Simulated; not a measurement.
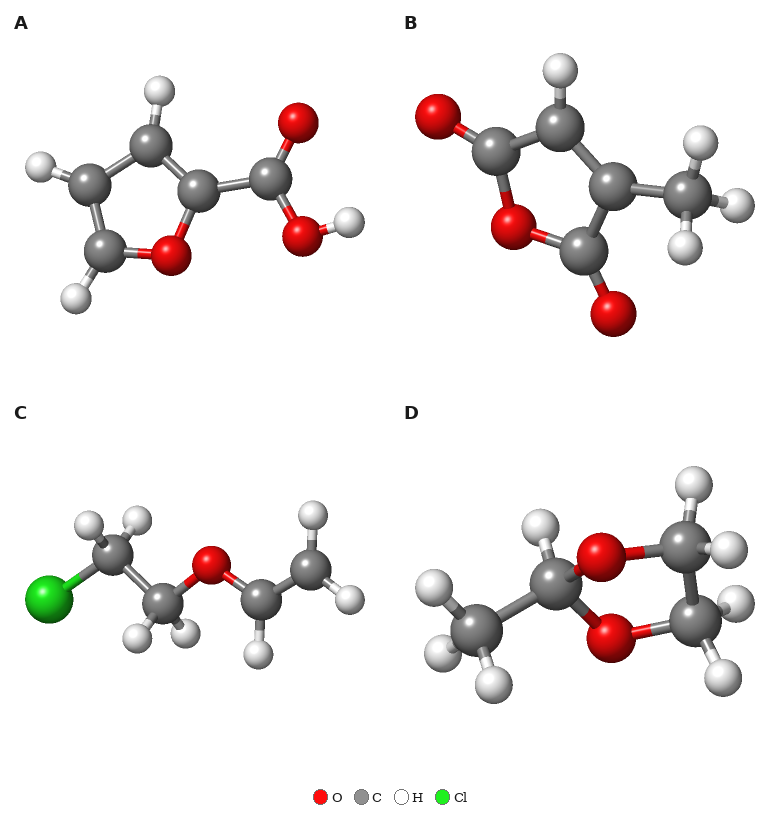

The picture comes from a calculation with the program.

Which panel belongs to which SMILES?
(1) CC1OCCO1
(2) O=C(O)c1ccco1
(3) CC1=CC(=O)OC1=O
(4) C=COCCCl

A is (2), B is (3), C is (4), D is (1).

Timing: 4 timed runs behind this needed 11 to 51 s of wall time each, on 2 threads of AMD EPYC 7R13, plus one NVIDIA H100 GPU for one of the runs. Shared hosts and GPUs; development build.
